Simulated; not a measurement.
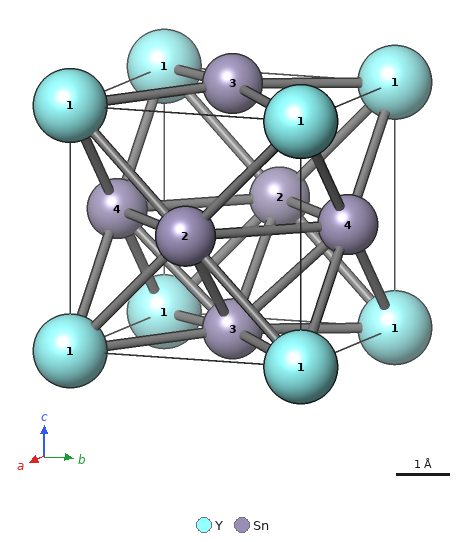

The structure (ball-and-stick view of the cell of the calculation, seen slightly off an axis; atoms are numbered from 1 in the order of the input).

YSn$_{3}$: single-point calculation

The run: single-point calculation of YSn$_{3}$ (P4mm, 4 atoms in the cell). Method and program: DFT PBE, scalar-relativistic, plane waves, PAW, no spin polarisation.

It belongs to a series of runs on one base structure; here: atom 3 (Sn) moved 0.2 A along z. Figures and captions count atoms from 1; the log counts them from 0 in places.

Log:
```
Engine: dft, aarch64-unknown-linux-gnu
Pseudopotentials: kind: paw
Pseudopotential: Y, paw, valence charge 11, recommended cutoff 420 eV (normal), Y.paw
Pseudopotential: Sn, paw, valence charge 14, recommended cutoff 420 eV (normal), Sn.paw
Functional definition: PBE
  parameter kappa = 0.804
  parameter beta = 0.06672455060314922
  exchange = pbe_x(kappa = kappa, mu = beta*pi^2/3)
  correlation = pbe_c(beta = beta)
Crystal: 4 atoms, lattice volume = 105.511 Å³
Basis set: ecut = 420 eV, 2103 PW (Γ), exchange–correlation on 64×64×64 points (8 copies of the dense FFT grid, shifted against one another)
Bands: 32, of which v1, the nominal top of the filled ones, is band 27 counted from 1 (26 counted from 0)
Symmetry: 8 space group operations
Space group: P4mm (ITA 99), of the structure as read, at distance tolerance 4.7e-5 Å
k-points: 75 of 512 (time reversal used)
Non-local potential: Y, projectors of the file, l = 0: 3, l = 1: 2, l = 2: 2, l = 3: 1
Non-local potential: Sn, projectors of the file, l = 0: 2, l = 1: 2, l = 2: 2, l = 3: 2
PAW form: soft (Blöchl's): semilocal exchange-correlation on the pseudo side does not see the compensation charge
PAW one-centre angular grid: Y, 590 points (default); XC on 64 Gauss nodes
PAW one-centre angular grid: Sn, 590 points (default); XC on 64 Gauss nodes
Initial density: superposition of atomic densities (neutral atoms: chi_scale 0, normalization atom), corrected by the library's trained network
Initial wavefunctions: pseudopotential atomic-orbital guess
Functional: x = pbe(κ = 0.804, μ = 0.2195149727645171), c = pbe(β = 0.06672455060314922)
SCF iter   1: F=—  HF=-21922.992554 eV  |F-HF|=—  |Δ(HF+E_count)|=         —  Δρ=1.62e-3  dr2=7.97e-3  ethr=1.77e-3  ⟨swp⟩=6.3  Hψ=10137  notcnv=0
preconditioner: auto → Kerker (q_TF=auto, 2.433 Å⁻¹)  [metal: Δε(μ)=0.006 eV  Ē_g=18.460 eV  σ=0.050 eV  W_gap=0.06  n_scr=26 (ndim 8)  ℏωp=25.8 eV  f_vac=0.000  D(μ)=3.80/eV (n_scr^D=26)]
SCF iter   2: F=—  HF=-21922.991975 eV  |F-HF|=—  |Δ(HF+E_count)|=   5.79e-4  Δρ=9.89e-4  dr2=2.85e-3  ethr=1.50e-5  ⟨swp⟩=2.0  Hψ=3552  notcnv=0  defer=1
SCF iter   3: F=—  HF=-21922.991474 eV  |F-HF|=—  |Δ(HF+E_count)|=   5.01e-4  Δρ=2.40e-4  dr2=1.14e-4  ethr=5.37e-6  ⟨swp⟩=2.0  Hψ=2802  notcnv=0  defer=1
SCF iter   4: F=—  HF=-21922.991455 eV  |F-HF|=—  |Δ(HF+E_count)|=   1.91e-5  Δρ=9.14e-5  dr2=1.48e-5  ethr=2.15e-7  ⟨swp⟩=3.0  Hψ=4079  notcnv=0  defer=1
SCF iter   5: F=—  HF=-21922.991461 eV  |F-HF|=—  |Δ(HF+E_count)|=   6.30e-6  Δρ=2.23e-5  dr2=5.93e-7  ethr=2.78e-8  ⟨swp⟩=2.0  Hψ=4315  notcnv=0  defer=2
SCF iter   6: F=-21922.991461 eV  HF=-21922.991461 eV  |F-HF|=1.26e-8  |Δ(HF+E_count)|=   6.90e-8  Δρ=5.52e-6  dr2=4.98e-8  ethr=1.89e-10  ⟨swp⟩=13.0  Hψ=17680  notcnv=0
SCF 1 converged in 6 iterations: F = -21922.991461 eV  dr2 = 4.98e-8
  greatest PAW one-centre occupation: 0.993 electrons in one spin orbital (limit 2), on the Y atom at site 0 (counted from 0), in its partial waves of l = 0
```

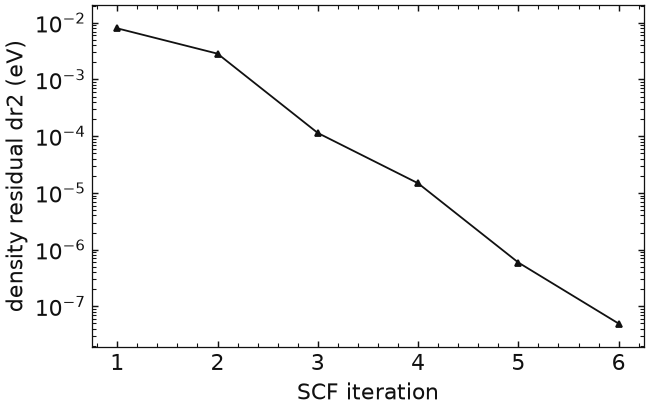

Convergence of the self-consistent field: density residual dr2 against the SCF iteration. The residual falls at every step.

```
SCF converged after 6 iterations
Free energy (F): -21922.991461 eV
Harris-Foulkes:  -21922.991461 eV  (|F-HF|=1.26e-8)
Internal energy: -21922.986527 eV  (E = F + TS)
E sigma→0 (E₀):  -21922.988994 eV
Entropy (-TS):   -0.004934 eV (-1.234 meV/atom)
Fermi energy:    11.770533 eV
--- Per-component energies (eV) ---
  E_band       = -312.187509
  E_kinetic    = 865.979360
  E_local      = -3003.697979  (includes V_loc(G=0)·N_el)
  E_nonlocal   = -47.554059
  E_hartree    = 1740.276441
  E_xc         = -1322.489837
  E_vxc        = -489.236749  (∫ρ·V_xc dr)
  E_paw        = -15233.750263  (= ΣΔE_a)
  E_vpaw       = -1118.228025  (= ΣTr[D̂ρ^β])
  E_aug_tail   = 0.000003  (compensation charges beyond the density's cutoff)
  E_ewald      = -4921.750192
  E_smearing   = -0.004934  (= −TS)
  E_closure    = 0.000000  (closes the sum)
  Σ components = -21922.991461   (vs F -21922.991461, Δ=0.00e0)
--- Forces (eV/Å), atoms counted from 1 ---
  atom   1  Y      0.00000000     0.00000000    -0.13554083
  atom   2  Sn     0.00000000     0.00000000     0.27655426
  atom   3  Sn     0.00000000     0.00000000    -0.41760510
  atom   4  Sn    -0.00000000     0.00000000     0.27655426
  max |Σ_I F_I| component: 3.74e-5 eV/Å
--- Stress (GPa, compression-positive) ---
        0.315730       0.000000       0.000000
        0.000000       0.315730       0.000000
        0.000000       0.000000       0.156249
  P = ⅓ Tr σ = 0.2626 GPa (2.626 kbar)
--- Band table (eV; the first three rows and the last of 75) ---
  k-point 0: bands = ["-31.6039", "-11.6044", "-11.6044", "-11.6004", "-9.8456", "-9.8456", "-9.8378", "-9.8295", "-9.7262", "-9.7050", "-9.6876", "-9.6737", "-9.6699", "-9.6621", "-9.6621", "-9.5794", "-9.5794", "-9.5735", "-9.5590", "1.0124", "6.5020", "6.5281", "8.7143", "8.7143", "8.7918", "12.9510", "12.9596", "12.9596", "13.0019", "13.5938", "13.6104", "13.6114"]
  k-point 1: bands = ["-31.6038", "-11.6062", "-11.6062", "-11.6058", "-9.8372", "-9.8372", "-9.8315", "-9.8281", "-9.7219", "-9.7046", "-9.6889", "-9.6766", "-9.6698", "-9.6598", "-9.6598", "-9.5881", "-9.5881", "-9.5735", "-9.5627", "1.1204", "5.9754", "6.5764", "8.7578", "8.7578", "9.2416", "12.2196", "12.4264", "12.4264", "13.0207", "13.2948", "13.7283", "14.3709"]
  k-point 2: bands = ["-31.6036", "-11.6186", "-11.6104", "-11.6104", "-9.8247", "-9.8148", "-9.8140", "-9.8140", "-9.7107", "-9.7061", "-9.6922", "-9.6828", "-9.6693", "-9.6547", "-9.6547", "-9.6115", "-9.6115", "-9.5735", "-9.5724", "1.4353", "4.9612", "6.7835", "8.8653", "8.8653", "10.0466", "11.0331", "11.8784", "11.8784", "13.0676", "13.6207", "14.2528", "14.9109"]
  k-point 74: bands = ["-31.6024", "-11.6213", "-11.6213", "-11.6174", "-9.7906", "-9.7906", "-9.7774", "-9.7614", "-9.7489", "-9.7400", "-9.7400", "-9.6963", "-9.6785", "-9.6785", "-9.6534", "-9.6389", "-9.5780", "-9.5742", "-9.5742", "4.4892", "4.5479", "4.5479", "6.9472", "8.1426", "8.1704", "8.1704", "12.3970", "14.0623", "14.0682", "14.8020", "14.8020", "14.8171"]
```

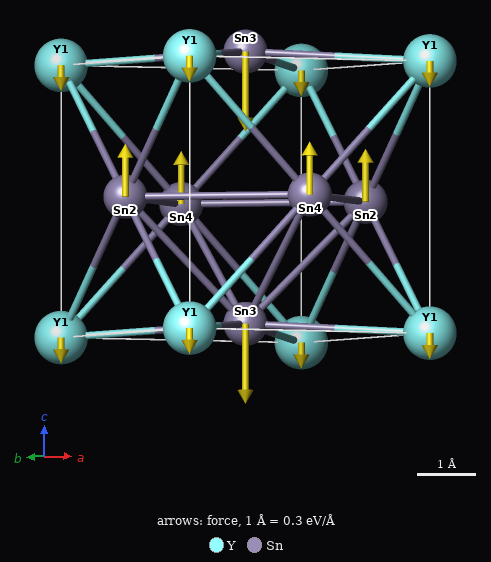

Forces on the atoms as yellow arrows (ball-and-stick view of the cell of the calculation, seen at an oblique angle; atoms are numbered from 1 in the order of the input). The largest act on Sn3 (0.42 eV/Å); Sn2, Sn4 (0.28 eV/Å); Y1 (0.14 eV/Å). The geometry is not a stationary point of this energy.

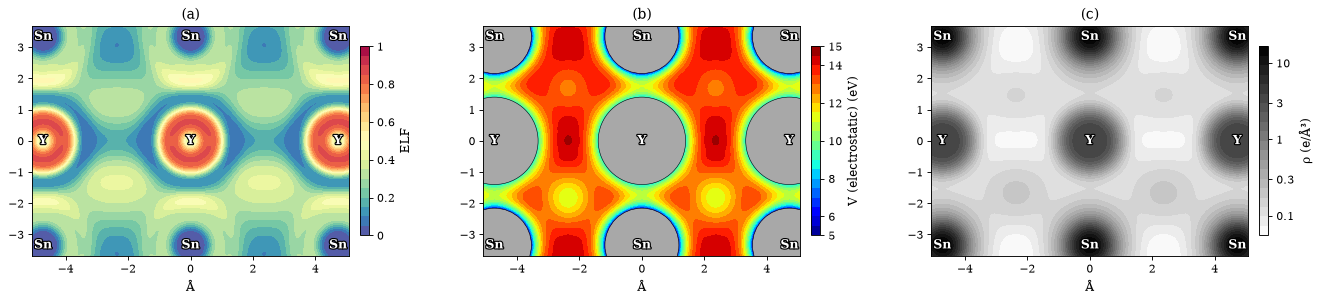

(a) ELF; (b) electrostatic potential energy of an electron; (c) valence charge density (pseudo) on the (101) plane of the conventional cell. Grey discs, where drawn, cover atomic cores. Y–Sn (3.34 Å): the density is about 0.14 e/Å³ at the midpoint; the ELF is about 0.30 at the midpoint and 0.10 at its lowest between the atoms (no localised pair between them). Away from the nuclei the density in this plane falls to 0.06 e/Å³ at its lowest. The strong features right at Y lie inside the PAW spheres (semicore, d or f shells) and say nothing about bonding. Outside the cores the potential energy rises away from the atoms and is highest about 2.4 Å from the nearest atoms; outside the discs it spans about 9 eV, and its zero is arbitrary. In a PAW calculation such maps are meaningful between the atoms, not at the nuclei.

This output came from the following input.

The input:
```yaml
crystal:
  lattice:
    - [4.7253326741, 0.0, 0.0]
    - [0.0, 4.7253326741, 0.0]
    - [0.0, 0.0, 4.7253326741]
  atoms:
    - { symbol: "Y", position: [0.0, 0.0, 0.0] }
    - { symbol: Sn, position: [0.0, 0.5, 0.5] }
    - { symbol: Sn, position: [0.5, 0.5, 0.0423250623] }
    - { symbol: Sn, position: [0.5, 0.0, 0.5] }
basis:
  ecutwfc: 420
  ecutrho_ratio: 4
kpoints:
  mp_grid: { grid: [8, 8, 8] }
hamiltonian:
  xc: pbe
scf:
  occupations: { method: gaussian, width: 0.05 }
output:
  forces: true
  stress: true
  eigenvalues: true
  write_density: true
  write_potential: true
  elf: true
  volumetric_format: npy
```

Command:
```bash
dft run input.yaml --threads 2 --pin off --max-ram 2662MiB --backend cpu --events-out ev --progress --plain --runs-dir out
```

Key numbers:

| quantity | value |
| --- | --- |
| outcome | converged |
| space group (tolerance 0.01 Å) | P4mm (99) |
| electrons treated | 53 |
| free energy | −21922.9915 eV |
| Fermi energy | 11.771 eV |
| gap on the k-point mesh | none (metallic) |
| pressure | 0.26 GPa |
| largest force (length of the vector) | 0.418 eV/Å |
| hardware | 2 threads of Arm Neoverse V1, 24 GiB of memory available, shared host |
| wall time | 15 s (CPU time 29 s) |
| peak memory | 0.46 GiB |
